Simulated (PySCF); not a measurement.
**Run report: C10H18, NMR shielding calculation**

System: C10H18.
Method: GIAO PBE0/6-31G-J NMR shielding, non-relativistic, gas phase (PySCF 2.14.0).

The geometry comes from this level: GFN2-xTB. Figures and captions count atoms from 1; the log counts them from 0 in places.

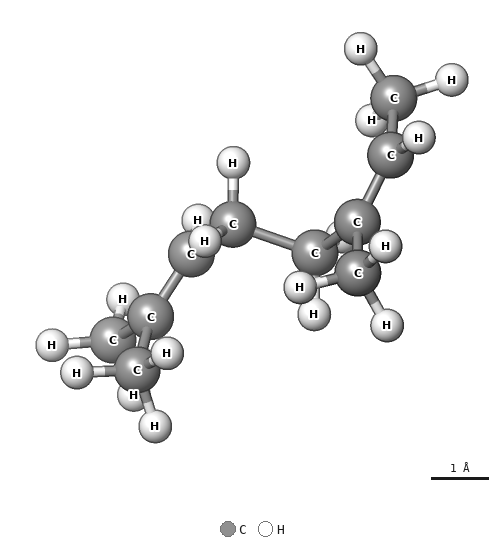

The structure (ball-and-stick view, seen at an oblique angle). Bond lengths as drawn: C–C 1.33 to 1.54 Å and C–H 1.08 to 1.09 Å.

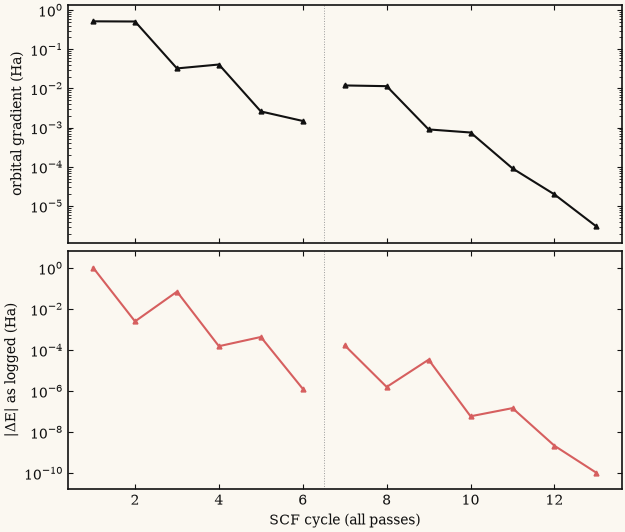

Convergence of the self-consistent field: orbital gradient and size of the energy change against the SCF cycle. The dotted line marks the change from a coarse to the final integration grid. The first 6 cycles use a coarse grid, the final grid takes over at cycle 7, and the field converges after 13 cycles in all.

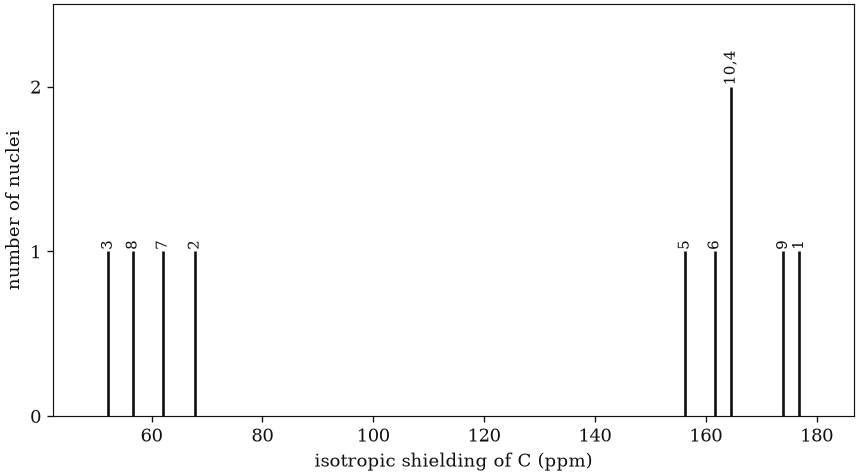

Isotropic shieldings of the carbon nuclei in this fixed geometry, labelled by atom number; shielding grows to the right, so chemical shift grows to the left. The least shielded is C3 (52.1 ppm), the most shielded C1 (176.8 ppm).

These pictures come from the run below.

**Input file**
```
{"job": {"xc": "PBE0", "basis": "6-31G-J", "kind": "nmr", "pop": false}, "charge": 0, "multiplicity": 1}
C     -3.144473     1.806713    -0.004048
C     -3.107991     0.387684    -0.471424
C     -2.110988    -0.478858    -0.337487
C     -2.210988    -1.874145    -0.881963
C     -0.796782    -0.155695     0.319902
C      0.173862     0.510193    -0.674374
C      1.470340     0.850361    -0.005792
C      2.560990     0.096192     0.059588
C      2.704747    -1.261116    -0.562421
C      3.790558     0.561220     0.785310
H     -2.290816     2.057451     0.617829
H     -4.057163     1.989241     0.563018
H     -3.152719     2.479423    -0.862700
H     -4.009677     0.067036    -0.979586
H     -2.144034    -2.600519    -0.071671
H     -1.388664    -2.070553    -1.569622
H     -3.148863    -2.028621    -1.409481
H     -0.337977    -1.073485     0.692803
H     -0.941535     0.511405     1.171387
H     -0.287637     1.423194    -1.055166
H      0.332067    -0.157452    -1.522227
H      1.476290     1.806691     0.502742
H      1.789016    -1.597078    -1.036944
H      3.499734    -1.246924    -1.308466
H      2.983128    -1.987955     0.200458
H      4.032842    -0.125420     1.596526
H      3.652392     1.555452     1.201964
H      4.643440     0.582921     0.107078
```

The first line tells a small driver script what to run in PySCF; the rest is the geometry in Å.

Launch command:
```bash
OMP_NUM_THREADS=1 python <driver script> task.json out
```

**The program's output**
```
coarse grid: 22024 points
cycle   1  E = -391.3779892276  dE =  1.045e+00  |g| = 5.154e-01  |ddm| = 4.506e+00
cycle   2  E = -391.3804851853  dE = -2.496e-03  |g| = 5.099e-01  |ddm| = 1.202e+00
cycle   3  E = -391.4510005157  dE = -7.052e-02  |g| = 3.245e-02  |ddm| = 6.439e-01
cycle   4  E = -391.4508463750  dE =  1.541e-04  |g| = 4.083e-02  |ddm| = 8.056e-02
cycle   5  E = -391.4512800313  dE = -4.337e-04  |g| = 2.595e-03  |ddm| = 4.371e-02
cycle   6  E = -391.4512813178  dE = -1.287e-06  |g| = 1.482e-03  |ddm| = 5.106e-03
final grid: 208776 points
cycle   7  E = -391.3639242736  dE = -1.691e-04  |g| = 1.194e-02  |ddm| = 4.241e-02
cycle   8  E = -391.3639226885  dE =  1.585e-06  |g| = 1.144e-02  |ddm| = 2.319e-02
cycle   9  E = -391.3639566843  dE = -3.400e-05  |g| = 9.024e-04  |ddm| = 1.285e-02
cycle  10  E = -391.3639567432  dE = -5.896e-08  |g| = 7.530e-04  |ddm| = 1.520e-03
cycle  11  E = -391.3639568908  dE = -1.475e-07  |g| = 9.153e-05  |ddm| = 8.420e-04
cycle  12  E = -391.3639568929  dE = -2.163e-09  |g| = 1.986e-05  |ddm| = 1.422e-04
cycle  13  E = -391.3639568930  dE = -1.038e-10  |g| = 3.023e-06  |ddm| = 2.872e-05
converged SCF energy = -391.3639568930

GIAO shielding tensors (ppm)
atom      isotropic    diamagn.    paramagn.     s11        s22        s33       span
  0 C      176.833     250.001     -73.168    163.329    176.852    190.318     26.989
  1 C       67.780     252.922    -185.142    -32.261     85.371    150.232    182.493
  2 C       52.142     252.564    -200.422    -58.656     52.917    162.166    220.822
  3 C      164.751     248.182     -83.432    140.691    162.140    191.421     50.730
  4 C      156.230     247.235     -91.005    133.293    157.296    178.101     44.807
  5 C      161.586     246.930     -85.345    136.831    168.304    179.622     42.791
  6 C       62.016     255.305    -193.289    -39.060     79.995    145.112    184.172
  7 C       56.601     250.371    -193.771    -51.475     56.504    164.774    216.249
  8 C      173.966     249.861     -75.895    159.288    172.042    190.569     31.281
  9 C      164.283     247.048     -82.764    143.455    155.951    193.445     49.990
 10 H       31.104      31.975      -0.871     26.217     32.783     34.312      8.095
 11 H       31.396      30.524       0.872     27.044     28.793     38.351     11.307
 12 H       31.255      30.953       0.303     27.572     28.804     37.390      9.818
 13 H       27.386      31.033      -3.646     24.155     27.651     30.353      6.197
 14 H       31.078      29.997       1.081     27.461     29.231     36.542      9.081
 15 H       30.847      30.345       0.502     26.182     31.228     35.131      8.949
 16 H       31.367      30.914       0.452     27.152     29.994     36.953      9.801
 17 H       31.277      34.023      -2.745     27.358     32.076     34.399      7.041
 18 H       30.346      34.154      -3.808     26.426     30.903     33.708      7.282
 19 H       31.084      33.993      -2.909     26.025     31.493     35.735      9.710
 20 H       30.526      33.882      -3.356     26.543     31.401     33.633      7.091
 21 H       27.146      32.596      -5.451     23.768     26.836     30.833      7.065
 22 H       30.763      32.285      -1.522     25.042     31.728     35.519     10.477
 23 H       31.446      31.862      -0.416     27.365     29.334     37.638     10.273
 24 H       31.462      32.055      -0.594     27.940     29.578     36.867      8.927
 25 H       31.109      29.677       1.432     27.511     29.380     36.436      8.925
 26 H       31.292      28.770       2.523     27.018     30.452     36.408      9.390
 27 H       31.136      29.708       1.427     27.263     29.430     36.714      9.452
```

**Results in brief**

| quantity | value |
| --- | --- |
| outcome | converged |
| total energy | −391.363957 hartree |
| HOMO | −6.24 eV |
| LUMO | 1.01 eV |
| dipole moment | 0.43 D |
| isotropic shielding, C | 52.1 to 176.8 ppm |
| isotropic shielding, H | 27.1 to 31.5 ppm |
| hardware | 1 CPU thread, shared host |
| wall time | 42 s |
| peak memory | 1.2 GiB |

Hardware used: one thread of Arm Neoverse V1. The machine was shared with other jobs.
